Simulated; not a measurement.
# CsHgCl3: one candidate structure, part 2 of 3

Where does CsHgCl3 go from the start given, hexagonal perovskite (2H) type (P6_3/mmc, No. 194)?

DFT PBE, scalar-relativistic, plane waves, PAW. Earlier steps stand in the parts before.

### Step 3. Rough relaxation on the coarse mesh

File input.yaml:

```yaml
crystal:
  lattice:
    - [7.5453215052, 0.0, 0.0]
    - [-3.7726607526, 6.5344401032, 0.0]
    - [0.0, 0.0, 6.4463581599]
  atoms:
    - { symbol: Cs, position: [0.3333333333, 0.6666666667, 0.75] }
    - { symbol: Cs, position: [0.6666666667, 0.3333333333, 0.25] }
    - { symbol: Hg, position: [0.0, 0.0, 0.5] }
    - { symbol: Hg, position: [0.0, 0.0, 0.0] }
    - { symbol: Cl, position: [0.146, 0.2919999999, 0.25] }
    - { symbol: Cl, position: [0.854, 0.146, 0.75] }
    - { symbol: Cl, position: [0.854, 0.7080000001, 0.75] }
    - { symbol: Cl, position: [0.146, 0.854, 0.25] }
    - { symbol: Cl, position: [0.7080000001, 0.854, 0.25] }
    - { symbol: Cl, position: [0.2919999999, 0.146, 0.75] }
basis:
  ecutwfc: 420
kpoints:
  mp_grid: { grid: [3, 3, 4] }
hamiltonian:
  xc: pbe
scf:
  occupations: { method: gaussian, width: 0.1 }
  lower_state_search: "off"
output:
  forces: true
  stress: true
  eigenvalues: true
relax:
  adjacent_minimum: "off"
  f_tol: 0.04
  max_steps: 70
  cell: { stress_tol: 0.4 }
```

Launch:

```console
> dft run input.yaml --threads 1 --pin off --max-ram 2560MiB --backend cpu --events-out ev --progress --plain --runs-dir out
```

The program printed:

```text
Warning: RAYON_NUM_THREADS=1 ignored (pool sized by the plan → 1); use --threads N
Engine: dft, aarch64-unknown-linux-gnu
Pseudopotentials: kind: paw
Pseudopotential: Cs, paw, valence charge 9, recommended cutoff 420 eV (normal), Cs.paw
Pseudopotential: Hg, paw, valence charge 20, recommended cutoff 420 eV (normal), Hg.paw
Pseudopotential: Cl, paw, valence charge 7, recommended cutoff 420 eV (normal), Cl.paw
Functional definition: PBE
  parameter kappa = 0.804
  parameter beta = 0.06672455060314922
  exchange = pbe_x(kappa = kappa, mu = beta*pi^2/3)
  correlation = pbe_c(beta = beta)
Crystal: 10 atoms, lattice volume = 317.834 Å³
Basis set: ecut = 420 eV, 6249 PW (Γ), exchange–correlation on 108×108×90 points (8 copies of the dense FFT grid, shifted against one another)
Bands: 60, of which v1, the nominal top of the filled ones, is band 50 counted from 1 (49 counted from 0)
Symmetry: 24 space group operations
Space group: P63/mmc (ITA 194), of the structure as read, at distance tolerance 6.8e-5 Å
k-points: 9 of 36
Non-local potential: Cs, projectors of the file, l = 0: 3, l = 1: 2, l = 2: 2, l = 3: 2
Non-local potential: Hg, projectors of the file, l = 0: 3, l = 1: 2, l = 2: 2, l = 3: 1
Non-local potential: Cl, projectors of the file, l = 0: 2, l = 1: 2, l = 2: 2
PAW form: soft (Blöchl's): semilocal exchange-correlation on the pseudo side does not see the compensation charge
PAW one-centre angular grid: Cs, 194 points (default); XC on 64 Gauss nodes
PAW one-centre angular grid: Hg, 590 points (default); XC on 64 Gauss nodes
PAW one-centre angular grid: Cl, 110 points (default); XC on 64 Gauss nodes
Initial density: superposition of atomic densities (neutral atoms: chi_scale 0, normalization atom), corrected by the library's trained network
Initial wavefunctions: pseudopotential atomic-orbital guess
Functional: x = pbe(κ = 0.804, μ = 0.2195149727645171), c = pbe(β = 0.06672455060314922)
SCF iter   1: F=—  HF=-45455.292923 eV  |F-HF|=—  |Δ(HF+E_count)|=         —  Δρ=1.29e-3  dr2=4.44e-3  ethr=1.77e-3  ⟨swp⟩=9.1  Hψ=2341  notcnv=0
preconditioner: auto → Resta (q_TF=auto, 2.250 Å⁻¹)  ε∞=3.5  [insulator: Δε(μ)=2.910 eV  Ē_g=12.061 eV  σ=0.100 eV  W_gap=1.00  n_scr=70 (ndim 8)  ℏωp=19.1 eV  f_vac=0.140  D(μ)=0.00/eV (n_scr^D=0)  ε∞_Penn≈3.5]
SCF iter   2: F=—  HF=-45455.293394 eV  |F-HF|=—  |Δ(HF+E_count)|=   4.71e-4  Δρ=6.46e-4  dr2=1.09e-3  ethr=4.44e-6  ⟨swp⟩=3.1  Hψ=1040  notcnv=0
SCF iter   3: F=—  HF=-45455.293492 eV  |F-HF|=—  |Δ(HF+E_count)|=   9.75e-5  Δρ=1.66e-4  dr2=1.04e-4  ethr=1.09e-6  ⟨swp⟩=2.0  Hψ=864  notcnv=0
SCF iter   4: F=—  HF=-45455.293545 eV  |F-HF|=—  |Δ(HF+E_count)|=   5.37e-5  Δρ=6.25e-5  dr2=1.75e-5  ethr=1.04e-7  ⟨swp⟩=2.0  Hψ=806  notcnv=0
SCF iter   5: F=—  HF=-45455.293462 eV  |F-HF|=—  |Δ(HF+E_count)|=   8.37e-5  Δρ=1.28e-5  dr2=1.08e-6  ethr=1.75e-8  ⟨swp⟩=2.0  Hψ=846  notcnv=0
SCF iter   6: F=-45455.293462 eV  HF=-45455.293462 eV  |F-HF|=3.34e-8  |Δ(HF+E_count)|=   7.93e-7  Δρ=3.53e-6  dr2=5.14e-8  ethr=1.00e-10  ⟨swp⟩=10.6  Hψ=2861  notcnv=0
SCF 1 converged in 6 iterations: F = -45455.293462 eV  dr2 = 5.14e-8
relax step   1: F+E_penalty+E_count = -45455.29346237 eV  Δ(F+E_penalty+E_count) = +0.000e0 eV  max|allowed force component| = 2.563e0 eV/Å  Δτ_max = 0.0000 Å  P = +7.978 GPa  Ω = 317.834 Å³  (6 SCF iters, dr2 threshold 1.00e-7 eV, accepted)
Crystal: 10 atoms, lattice volume = 336.016 Å³
Basis set: ecut = 420 eV, 6569 PW (Γ), exchange–correlation on 108×108×90 points (8 copies of the dense FFT grid, shifted against one another)
Initial density: handed on by an earlier stage of this run
Initial wavefunctions: those handed on with the density
iter 1 solved again at ethr=3.14e-4 eV; its pass at ethr=3.10e-3 eV (dr2=3.14e-1 eV) is discarded
SCF iter   1: F=—  HF=-45457.254563 eV  |F-HF|=—  |Δ(HF+E_count)|=         —  Δρ=6.95e-3  dr2=3.07e-1  ethr=3.14e-4  ⟨swp⟩=2.2  Hψ=2518  notcnv=0
preconditioner: auto → Resta (q_TF=auto, 2.229 Å⁻¹)  ε∞=3.5  [insulator: Δε(μ)=2.332 eV  Ē_g=11.678 eV  σ=0.100 eV  W_gap=1.00  n_scr=70 (ndim 8)  ℏωp=18.6 eV  f_vac=0.114  D(μ)=0.00/eV (n_scr^D=0)  ε∞_Penn≈3.5]
SCF iter   2: F=—  HF=-45457.182345 eV  |F-HF|=—  |Δ(HF+E_count)|=   7.22e-2  Δρ=2.87e-3  dr2=3.34e-2  ethr=3.07e-4  ⟨swp⟩=2.1  Hψ=728  notcnv=0
SCF iter   3: F=—  HF=-45457.176549 eV  |F-HF|=—  |Δ(HF+E_count)|=   5.80e-3  Δρ=9.02e-4  dr2=2.68e-3  ethr=3.34e-5  ⟨swp⟩=2.0  Hψ=781  notcnv=0  defer=3
SCF iter   4: F=—  HF=-45457.176594 eV  |F-HF|=—  |Δ(HF+E_count)|=   4.44e-5  Δρ=1.61e-4  dr2=1.37e-4  ethr=2.68e-6  ⟨swp⟩=2.4  Hψ=796  notcnv=0  defer=3
SCF iter   5: F=—  HF=-45457.176573 eV  |F-HF|=—  |Δ(HF+E_count)|=   2.02e-5  Δρ=5.10e-5  dr2=1.10e-5  ethr=1.37e-7  ⟨swp⟩=2.0  Hψ=823  notcnv=0  defer=3
SCF iter   6: F=-45457.176583 eV  HF=-45457.176583 eV  |F-HF|=3.32e-7  |Δ(HF+E_count)|=   9.58e-6  Δρ=1.28e-5  dr2=5.87e-7  ethr=1.00e-9  ⟨swp⟩=14.4  Hψ=2914  notcnv=0
SCF 2 converged in 6 iterations: F = -45457.176583 eV  dr2 = 5.87e-7
relax step   2: F+E_penalty+E_count = -45457.17658332 eV  Δ(F+E_penalty+E_count) = -1.883e0 eV  max|allowed force component| = 1.472e-1 eV/Å  Δτ_max = 0.1949 Å  P = +0.432 GPa  Ω = 336.016 Å³  energy of the carried Pulay correction = -1.368e-3 eV  (6 SCF iters, dr2 threshold 1.00e-6 eV, accepted)
Crystal: 10 atoms, lattice volume = 336.543 Å³
Basis set: ecut = 420 eV, 6605 PW (Γ), exchange–correlation on 108×108×90 points (8 copies of the dense FFT grid, shifted against one another)
iter 1 solved again at ethr=1.32e-6 eV; its pass at ethr=3.10e-3 eV (dr2=1.32e-3 eV) is discarded
SCF iter   1: F=—  HF=-45457.193744 eV  |F-HF|=—  |Δ(HF+E_count)|=         —  Δρ=5.25e-4  dr2=1.27e-3  ethr=1.32e-6  ⟨swp⟩=2.8  Hψ=2635  notcnv=0
preconditioner: auto → Resta (q_TF=auto, 2.229 Å⁻¹)  ε∞=3.8  [insulator: Δε(μ)=2.341 eV  Ē_g=10.912 eV  σ=0.100 eV  W_gap=1.00  n_scr=70 (ndim 8)  ℏωp=18.1 eV  f_vac=0.107  D(μ)=0.00/eV (n_scr^D=0)  ε∞_Penn≈3.8]
SCF iter   2: F=—  HF=-45457.193479 eV  |F-HF|=—  |Δ(HF+E_count)|=   2.65e-4  Δρ=2.49e-4  dr2=1.97e-4  ethr=1.27e-6  ⟨swp⟩=2.0  Hψ=682  notcnv=0
SCF iter   3: F=—  HF=-45457.193344 eV  |F-HF|=—  |Δ(HF+E_count)|=   1.35e-4  Δρ=6.56e-5  dr2=1.69e-5  ethr=1.97e-7  ⟨swp⟩=2.0  Hψ=702  notcnv=0
SCF iter   4: F=—  HF=-45457.193345 eV  |F-HF|=—  |Δ(HF+E_count)|=   1.28e-6  Δρ=1.39e-5  dr2=1.05e-6  ethr=1.69e-8  ⟨swp⟩=2.7  Hψ=835  notcnv=0
SCF iter   5: F=-45457.193346 eV  HF=-45457.193346 eV  |F-HF|=5.12e-8  |Δ(HF+E_count)|=   5.56e-7  Δρ=5.18e-6  dr2=1.22e-7  ethr=1.00e-9  ⟨swp⟩=9.4  Hψ=2532  notcnv=0
SCF 3 converged in 5 iterations: F = -45457.193346 eV  dr2 = 1.22e-7
relax step   3: F+E_penalty+E_count = -45457.19334559 eV  Δ(F+E_penalty+E_count) = -1.676e-2 eV  max|allowed force component| = 5.336e-2 eV/Å  Δτ_max = 0.0122 Å  P = +0.147 GPa  Ω = 336.543 Å³  energy of the carried Pulay correction = -1.406e-3 eV  (5 SCF iters, dr2 threshold 1.00e-6 eV, accepted)
Crystal: 10 atoms, lattice volume = 336.125 Å³
Basis set: ecut = 420 eV, 6539 PW (Γ), exchange–correlation on 108×108×90 points (8 copies of the dense FFT grid, shifted against one another)
iter 1 solved again at ethr=1.32e-6 eV; its pass at ethr=3.10e-3 eV (dr2=1.32e-3 eV) is discarded
SCF iter   1: F=—  HF=-45457.200402 eV  |F-HF|=—  |Δ(HF+E_count)|=         —  Δρ=6.05e-4  dr2=1.32e-3  ethr=1.32e-6  ⟨swp⟩=2.4  Hψ=2602  notcnv=0
preconditioner: auto → Resta (q_TF=auto, 2.229 Å⁻¹)  ε∞=3.8  [insulator: Δε(μ)=2.296 eV  Ē_g=10.894 eV  σ=0.100 eV  W_gap=1.00  n_scr=70 (ndim 8)  ℏωp=18.1 eV  f_vac=0.106  D(μ)=0.00/eV (n_scr^D=0)  ε∞_Penn≈3.8]
SCF iter   2: F=—  HF=-45457.200168 eV  |F-HF|=—  |Δ(HF+E_count)|=   2.35e-4  Δρ=3.02e-4  dr2=2.72e-4  ethr=1.32e-6  ⟨swp⟩=2.0  Hψ=680  notcnv=0
SCF iter   3: F=—  HF=-45457.200019 eV  |F-HF|=—  |Δ(HF+E_count)|=   1.49e-4  Δρ=6.85e-5  dr2=2.54e-5  ethr=2.72e-7  ⟨swp⟩=2.8  Hψ=977  notcnv=0
SCF iter   4: F=—  HF=-45457.200021 eV  |F-HF|=—  |Δ(HF+E_count)|=   2.76e-6  Δρ=1.81e-5  dr2=2.04e-6  ethr=2.54e-8  ⟨swp⟩=2.7  Hψ=913  notcnv=0
SCF iter   5: F=-45457.200022 eV  HF=-45457.200022 eV  |F-HF|=2.29e-9  |Δ(HF+E_count)|=   8.63e-7  Δρ=7.99e-6  dr2=2.11e-7  ethr=4.31e-10  ⟨swp⟩=9.8  Hψ=2601  notcnv=0
SCF 4 converged in 5 iterations: F = -45457.200022 eV  dr2 = 2.11e-7
relax step   4: F+E_penalty+E_count = -45457.20002223 eV  Δ(F+E_penalty+E_count) = -6.677e-3 eV  max|allowed force component| = 6.383e-3 eV/Å  Δτ_max = 0.0094 Å  P = -0.019 GPa  Ω = 336.125 Å³  energy of the carried Pulay correction = -1.376e-3 eV  (5 SCF iters, dr2 threshold 4.31e-7 eV, accepted)
Basis set: ecut = 420 eV, 6539 PW (Γ), exchange–correlation on 108×108×96 points (8 copies of the dense FFT grid, shifted against one another)
Initial wavefunctions: pseudopotential atomic-orbital guess (no wavefunctions were taken with the density)
iter 1 solved again at ethr=6.49e-7 eV; its pass at ethr=3.10e-3 eV (dr2=6.49e-4 eV) is discarded
SCF iter   1: F=—  HF=-45457.198118 eV  |F-HF|=—  |Δ(HF+E_count)|=         —  Δρ=1.53e-4  dr2=3.46e-6  ethr=6.49e-7  ⟨swp⟩=3.0  Hψ=3814  notcnv=0
preconditioner: auto → Resta (q_TF=auto, 2.229 Å⁻¹)  ε∞=3.8  [insulator: Δε(μ)=2.299 eV  Ē_g=10.894 eV  σ=0.100 eV  W_gap=1.00  n_scr=70 (ndim 8)  ℏωp=18.1 eV  f_vac=0.105  D(μ)=0.00/eV (n_scr^D=0)  ε∞_Penn≈3.8]
SCF iter   2: F=—  HF=-45457.200331 eV  |F-HF|=—  |Δ(HF+E_count)|=   2.21e-3  Δρ=7.70e-5  dr2=8.92e-7  ethr=3.46e-9  ⟨swp⟩=2.0  Hψ=912  notcnv=0
SCF iter   3: F=—  HF=-45457.201107 eV  |F-HF|=—  |Δ(HF+E_count)|=   7.76e-4  Δρ=4.87e-6  dr2=3.13e-8  ethr=8.92e-10  ⟨swp⟩=2.0  Hψ=898  notcnv=0
SCF iter   4: F=-45457.201109 eV  HF=-45457.201109 eV  |F-HF|=2.75e-9  |Δ(HF+E_count)|=   2.04e-6  Δρ=7.74e-7  dr2=3.17e-9  ethr=6.40e-12  ⟨swp⟩=9.6  Hψ=2366  notcnv=0
SCF 5 converged in 4 iterations: F = -45457.201109 eV  dr2 = 3.17e-9
relax step   5: F+E_penalty+E_count = -45457.20110943 eV  Δ(F+E_penalty+E_count) = -1.087e-3 eV  max|allowed force component| = 6.516e-3 eV/Å  Δτ_max = 0.0000 Å  P = -0.022 GPa  Ω = 336.125 Å³  stress off target by 4.13e-2 GPa  SCF on the basis re-selected at this cell (its energy is not comparable with the rows above)  (4 SCF iters)
basis re-selected at this cell: Δ(F+E_penalty+E_count) = -1.087e-3 eV, ΔP = -0.003 GPa vs the last step (what re-selecting the basis moved, of the pressure what is left beyond the Pulay correction that the steps carried, after the strain that the cell walked since its last selection, with what the two solves' SCF thresholds leave and, on support functions, any second-order correction that the steps lacked; it is no measure of the basis error at this ecutwfc). The dense FFT grid was sized anew with the basis: this SCF ran on 54×54×48 points, the steps before it on 54×54×45, so part of this shift can come from that change (see relax.cell in the input reference). This SCF's stress stands 4.13e-2 GPa from its target on what of the cell is left free (relax.cell.stress_tol is 4.00e-1 GPa) and its largest allowed force component is 6.52e-3 eV/Å (relax.f_tol is 4.00e-2 eV/Å): within both
SCF converged after 4 iterations
Free energy (F): -45457.201109 eV
Harris-Foulkes:  -45457.201109 eV  (|F-HF|=2.75e-9)
Internal energy: -45457.201109 eV  (E = F + TS)
E sigma→0 (E₀):  -45457.201109 eV
Fermi energy:    4.003912 eV
--- Per-component energies (eV) ---
  E_band       = -1368.538678
  E_kinetic    = 2451.148806
  E_local      = -11996.321458  (includes V_loc(G=0)·N_el)
  E_nonlocal   = 382.058392
  E_hartree    = 5100.929667
  E_xc         = -1428.290918
  E_vxc        = -1504.199181  (∫ρ·V_xc dr)
  E_paw        = -33978.084433  (= ΣΔE_a)
  E_vpaw       = -903.089521  (= ΣTr[D̂ρ^β])
  E_aug_tail   = 0.002458  (compensation charges beyond the density's cutoff)
  E_ewald      = -5988.643622
  E_smearing   = -0.000000  (= −TS)
  E_closure    = 0.000000  (closes the sum)
  Σ components = -45457.201109   (vs F -45457.201109, Δ=0.00e0)
--- Forces (eV/Å), atoms counted from 1 ---
  atom   1  Cs     0.00000000    -0.00000000     0.00000000
  atom   2  Cs     0.00000000     0.00000000    -0.00000000
  atom   3  Hg     0.00000000     0.00000000    -0.00000000
  atom   4  Hg     0.00000000     0.00000000     0.00000000
  atom   5  Cl    -0.00000000    -0.00651581     0.00000000
  atom   6  Cl     0.00564285    -0.00325790    -0.00000000
  atom   7  Cl    -0.00000000     0.00651581    -0.00000000
  atom   8  Cl    -0.00564285     0.00325790     0.00000000
  atom   9  Cl     0.00564285     0.00325790     0.00000000
  atom  10  Cl    -0.00564285    -0.00325790    -0.00000000
  max |Σ_I F_I| component: 7.81e-18 eV/Å
--- Stress (GPa, compression-positive) ---
       -0.041307       0.000000       0.000000
        0.000000      -0.041307      -0.000000
        0.000000      -0.000000       0.017058
  P = ⅓ Tr σ = -0.0219 GPa (-0.219 kbar)
--- Band table (eV; the first three rows and the last of 9) ---
  k-point 0: bands = ["-109.9301", "-109.9299", "-58.4513", "-58.4421", "-58.4268", "-58.4268", "-58.4261", "-58.4261", "-16.7880", "-16.7811", "-10.7230", "-10.3974", "-10.2974", "-10.2974", "-10.2952", "-10.2952", "-3.6838", "-3.6838", "-3.6790", "-3.5982", "-3.5982", "-3.5816", "-2.8502", "-2.3809", "-2.3809", "-2.3156", "-2.3156", "-1.9921", "-1.9921", "-1.8719", "-1.8068", "-1.8068", "-0.9115", "-0.3443", "0.0298", "0.8542", "0.8542", "1.0430", "1.0430", "1.6874", "1.6874", "1.7287", "1.9439", "2.0707", "2.0707", "2.2603", "2.4155", "2.4155", "2.8527", "2.8527", "5.1520", "5.6142", "8.7163", "8.8953", "9.1445", "9.1445", "9.4663", "9.4663", "9.6611", "9.6611"]
  k-point 1: bands = ["-109.9301", "-109.9300", "-58.4500", "-58.4434", "-58.4267", "-58.4267", "-58.4262", "-58.4262", "-16.7869", "-16.7820", "-10.6785", "-10.4487", "-10.2967", "-10.2967", "-10.2952", "-10.2952", "-3.6737", "-3.6737", "-3.6521", "-3.6149", "-3.6149", "-3.5948", "-2.6661", "-2.3447", "-2.3447", "-2.2986", "-2.2986", "-2.0137", "-2.0137", "-1.8955", "-1.8790", "-1.8790", "-0.9685", "-0.9151", "0.6068", "0.9211", "0.9211", "1.0313", "1.0313", "1.4935", "1.7647", "1.7647", "1.9876", "2.0689", "2.0689", "2.2112", "2.4622", "2.4622", "2.7667", "2.7667", "5.4104", "5.5457", "8.6522", "8.6522", "8.8113", "9.0685", "9.4483", "9.4483", "10.1962", "10.2875"]
  k-point 2: bands = ["-109.9300", "-109.9300", "-58.4467", "-58.4467", "-58.4264", "-58.4264", "-58.4264", "-58.4264", "-16.7843", "-16.7843", "-10.5670", "-10.5670", "-10.2955", "-10.2955", "-10.2955", "-10.2955", "-3.6475", "-3.6475", "-3.6475", "-3.6475", "-3.6157", "-3.6157", "-2.2882", "-2.2882", "-2.2882", "-2.2882", "-2.2181", "-2.2181", "-1.9995", "-1.9995", "-1.9995", "-1.9995", "-1.1102", "-1.1102", "1.0013", "1.0013", "1.0013", "1.0013", "1.1024", "1.1024", "1.9604", "1.9604", "1.9604", "1.9604", "2.0968", "2.0968", "2.5898", "2.5898", "2.5898", "2.5898", "5.5733", "5.5733", "8.7947", "8.7947", "8.7947", "8.7947", "8.9557", "8.9557", "10.3860", "10.3860"]
  k-point 8: bands = ["-109.9300", "-109.9300", "-58.4467", "-58.4467", "-58.4264", "-58.4264", "-58.4264", "-58.4264", "-16.7838", "-16.7838", "-10.5072", "-10.5072", "-10.3726", "-10.3726", "-10.2948", "-10.2948", "-3.6242", "-3.6242", "-3.5785", "-3.5785", "-3.5768", "-3.5768", "-2.3107", "-2.3107", "-2.2916", "-2.2916", "-2.2010", "-2.2010", "-2.0219", "-2.0219", "-2.0071", "-2.0071", "-0.9424", "-0.9424", "0.8927", "0.8927", "0.9448", "0.9448", "1.3168", "1.3168", "1.6823", "1.6823", "1.8277", "1.8277", "1.9357", "1.9357", "2.2703", "2.2703", "2.5024", "2.5024", "5.9541", "5.9541", "9.5867", "9.5867", "9.7208", "9.7208", "9.9197", "9.9197", "10.0754", "10.0754"]
--- Relaxed structure (4 steps of the walk, 4 accepted, 1 SCFs on fresh bases) ---
  F+E_penalty+E_count = -45457.20110943 eV   max|allowed force component| = 6.516e-3 eV/Å   (the final SCF, on the basis selected at the relaxed cell)
  cell:  # Å, volume = 336.1250 Å³
    - [7.5661967211054115, 0.0, 0.0]
    - [-3.7830983605527058, 6.55251857050781, 0.0]
    - [0.0, 0.0, 6.77976855668112]
  atoms:
    - { symbol: Cs, position: [0.3333333333333333, 0.6666666666666667, 0.75] }
    - { symbol: Cs, position: [0.6666666666666666, 0.3333333333333333, 0.25] }
    - { symbol: Hg, position: [2.4530802475738955e-19, -1.9910544536831154e-19, 0.5] }
    - { symbol: Hg, position: [2.4530802475738946e-19, -1.9910544536831144e-19, 2.9876247900211496e-36] }
    - { symbol: Cl, position: [0.16255986208913822, 0.32511972417827645, 0.25] }
    - { symbol: Cl, position: [0.8374401379108617, 0.16255986208913822, 0.75] }
    - { symbol: Cl, position: [0.8374401379108616, 0.6748802758217235, 0.75] }
    - { symbol: Cl, position: [0.16255986208913825, 0.8374401379108618, 0.25] }
    - { symbol: Cl, position: [0.6748802758217236, 0.8374401379108618, 0.25] }
    - { symbol: Cl, position: [0.32511972417827645, 0.16255986208913822, 0.75] }
```

Wall time 63 s (1 thread of Arm Neoverse V1, shared host); peak memory 0.56 GiB.

Relaxation path:

| step | energy from step 1 (eV/cell) | largest force component (eV/Å) | pressure (GPa) | volume (Å³) |
| --- | --- | --- | --- | --- |
| 1 | 0.0000 | 2.5627 | 7.98 | 317.83 |
| 2 | -1.8831 | 0.1472 | 0.43 | 336.02 |
| 3 | -1.8999 | 0.0534 | 0.15 | 336.54 |
| 4 | -1.9066 | 0.0064 | -0.02 | 336.13 |
| 5 | -1.9076 | 0.0065 | -0.02 | 336.13 |

Step 1 is the start. Step 5 repeats the geometry before it on a plane-wave basis chosen anew for that cell, so its energy need not be comparable with the rows above.

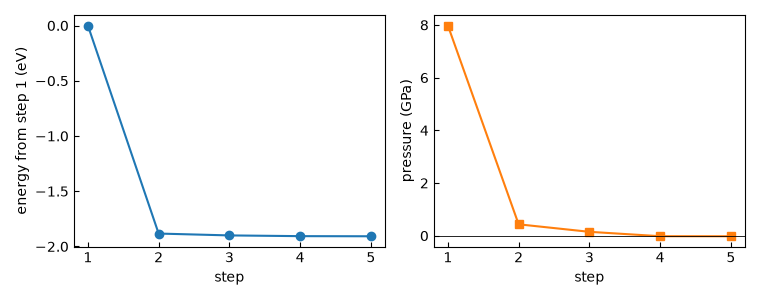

Energy and pressure along the relaxation.

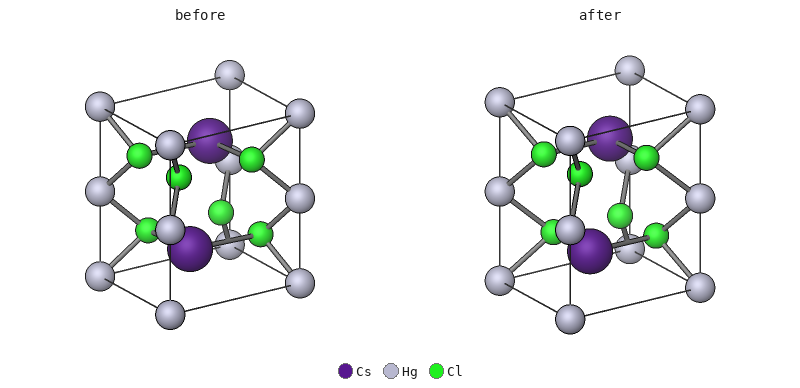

Before and after, at one scale.

|  | before | after | change |
| --- | --- | --- | --- |
| a (Å) | 7.545 | 7.566 | +0.3 % |
| b (Å) | 7.545 | 7.566 | +0.3 % |
| c (Å) | 6.446 | 6.780 | +5.2 % |
| volume (Å³/atom) | 31.78 | 33.61 | +5.8 % |
| shortest distance (Å) | 2.498 | 2.722 | +9.0 % |
| space group (0.01 Å) | P6_3/mmc | P6_3/mmc | same |

The run keeps the 24 symmetry operations of the start, so it could not have lowered the symmetry.

(Continued in part 3 of 3.)
